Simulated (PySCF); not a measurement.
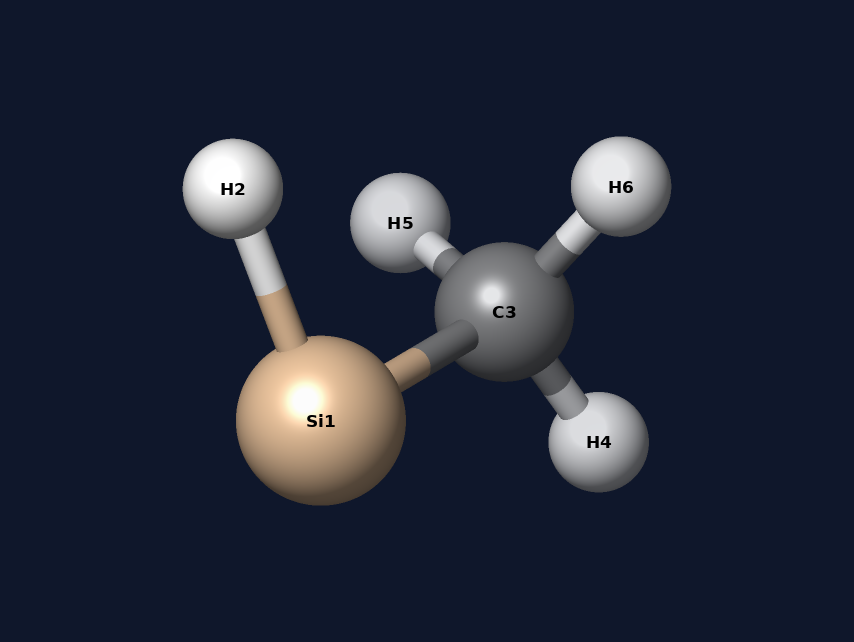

Atoms carry their numbers in the input. The computed structure is the end point of a PBE0-D4/def2-TZVP optimisation. No frequency run is at hand to confirm it as a minimum.

Give the bond lengths.

| bond | length (Å) |
| --- | --- |
| Si1–H2 | 1.531 |
| Si1–C3 | 1.893 |
| C3–H4 | 1.091 |
| C3–H5 | 1.098 |
| C3–H6 | 1.097 |

Time and hardware: a run of the PBE0-D4/def2-TZVP relaxation behind this (6 atoms in its input) took 22 s of wall time on 4 threads of Arm Neoverse V2. The host was shared with other jobs, which can slow a run.
